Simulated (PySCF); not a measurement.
NMR shielding calculation of C5H6O

The run: NMR shielding calculation of C5H6O (3-methylfuran). Method and program: GIAO PBE0/pcSseg-1 NMR shielding, non-relativistic, gas phase (PySCF 2.14.0).

The geometry comes from this level: GFN2-xTB, MD frame at 1000 fs, 400 K. It belongs to a series of runs on one base structure; here: MD frame at 1000 fs, 400 K. Figures and captions count atoms from 1; the log counts them from 0 in places.

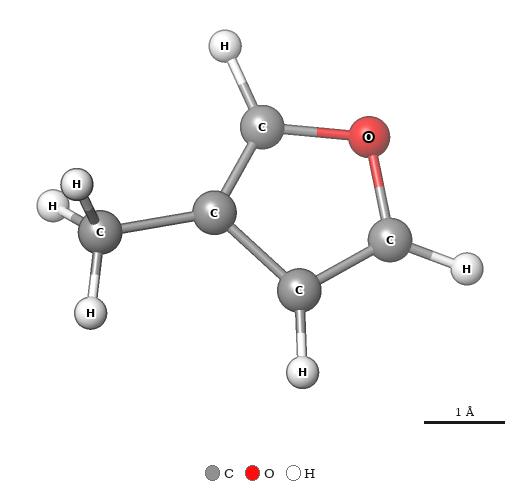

**Figure 1.** The structure (ball-and-stick view, seen at a tilt).

Input file
```
{"job": {"kind": "nmr", "xc": "PBE0", "basis": "pcSseg-1", "pop": false}, "charge": 0, "multiplicity": 1}
C     -2.201300    -1.115300     0.720700
C     -0.869300    -0.450400     0.767900
C      0.421200    -1.107000     0.829900
C      1.374600    -0.125300     0.774100
O      0.796700     1.102100     0.639100
C     -0.537800     0.838600     0.566100
H     -2.772600    -0.827800     1.621400
H     -2.739500    -0.748000    -0.175100
H     -2.050000    -2.152600     0.724600
H      0.716900    -2.137300     0.943800
H      2.414900    -0.190000     0.768400
H     -1.252300     1.718300     0.494500
```

The first line tells a small driver script what to run in PySCF; the rest is the geometry in Å.

Hardware: 1 CPU thread, shared host.

Run as:
```bash
OMP_NUM_THREADS=1 python <driver script> task.json out
```

The program's output
```
coarse grid: 10240 points
cycle   1  E = -268.8979262717  dE =  1.033e+00  |g| = 4.254e-01  |ddm| = 3.215e+00
cycle   2  E = -268.8869289563  dE =  1.100e-02  |g| = 5.090e-01  |ddm| = 7.762e-01
cycle   3  E = -268.9380267298  dE = -5.110e-02  |g| = 7.599e-02  |ddm| = 3.830e-01
cycle   4  E = -268.9389662525  dE = -9.395e-04  |g| = 2.792e-02  |ddm| = 5.831e-02
cycle   5  E = -268.9391049451  dE = -1.387e-04  |g| = 1.114e-02  |ddm| = 2.962e-02
cycle   6  E = -268.9391309351  dE = -2.599e-05  |g| = 4.186e-03  |ddm| = 1.314e-02
cycle   7  E = -268.9391350951  dE = -4.160e-06  |g| = 2.876e-04  |ddm| = 3.503e-03
final grid: 99480 points
cycle   8  E = -268.9850105746  dE = -1.855e-05  |g| = 1.091e-02  |ddm| = 2.606e-02
cycle   9  E = -268.9849711297  dE =  3.944e-05  |g| = 1.817e-02  |ddm| = 1.839e-02
cycle  10  E = -268.9850324994  dE = -6.137e-05  |g| = 2.304e-03  |ddm| = 1.281e-02
cycle  11  E = -268.9850337576  dE = -1.258e-06  |g| = 3.019e-04  |ddm| = 2.102e-03
cycle  12  E = -268.9850337745  dE = -1.694e-08  |g| = 1.244e-04  |ddm| = 3.232e-04
cycle  13  E = -268.9850337785  dE = -3.932e-09  |g| = 1.583e-05  |ddm| = 1.297e-04
cycle  14  E = -268.9850337785  dE = -3.990e-11  |g| = 9.714e-06  |ddm| = 2.149e-05
```

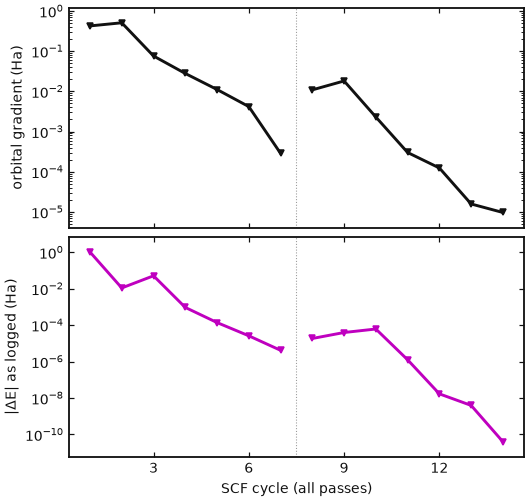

**Figure 2.** Convergence of the self-consistent field: orbital gradient and size of the energy change against the SCF cycle. The dotted line marks the change from a coarse to the final integration grid. The first 7 cycles use a coarse grid, the final grid takes over at cycle 8, and the field converges after 14 cycles in all.

```
converged SCF energy = -268.9850337785

GIAO shielding tensors (ppm)
atom      isotropic    diamagn.    paramagn.     s11        s22        s33       span
  0 C      175.773     244.984     -69.212    165.027    172.616    189.675     24.648
  1 C       61.270     264.727    -203.457    -22.480     49.164    157.126    179.605
  2 C       62.774     254.719    -191.945    -32.225     73.418    147.129    179.354
  3 C       33.962     253.370    -219.408    -52.178     46.526    107.537    159.714
  4 O       33.539     397.196    -363.658    -99.848    -42.715    243.179    343.027
  5 C       38.495     252.569    -214.074    -37.925     54.448     98.962    136.888
  6 H       28.867      26.405       2.462     24.315     27.009     35.277     10.962
  7 H       28.659      27.931       0.728     23.530     27.403     35.045     11.516
  8 H       30.279      29.519       0.760     24.768     29.923     36.145     11.378
  9 H       24.981      32.723      -7.742     23.466     24.898     26.578      3.112
 10 H       24.531      31.877      -7.347     22.436     24.954     26.202      3.766
 11 H       23.534      30.017      -6.484     20.183     24.498     25.920      5.738
```

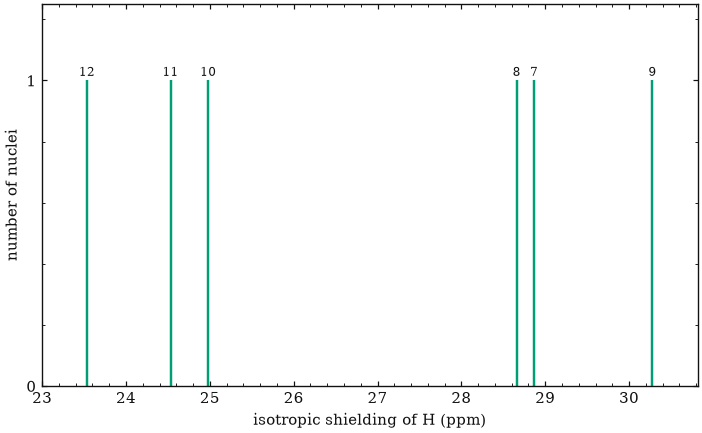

**Figure 3.** Isotropic shieldings of the hydrogen nuclei in this fixed geometry, labelled by atom number; shielding grows to the right, so chemical shift grows to the left. The least shielded is H12 (23.5 ppm), the most shielded H9 (30.3 ppm).

Summary

```tsv
quantity	value
outcome	converged
total energy	−268.985034 hartree
HOMO	−6.47 eV
LUMO	0.32 eV
dipole moment	1.09 D
isotropic shielding, C	34.0 to 175.8 ppm
isotropic shielding, O	33.5 ppm
isotropic shielding, H	23.5 to 30.3 ppm
wall time	25 s
peak memory	0.65 GiB
```

Hardware: one thread of AMD EPYC. The machine was shared with other jobs.
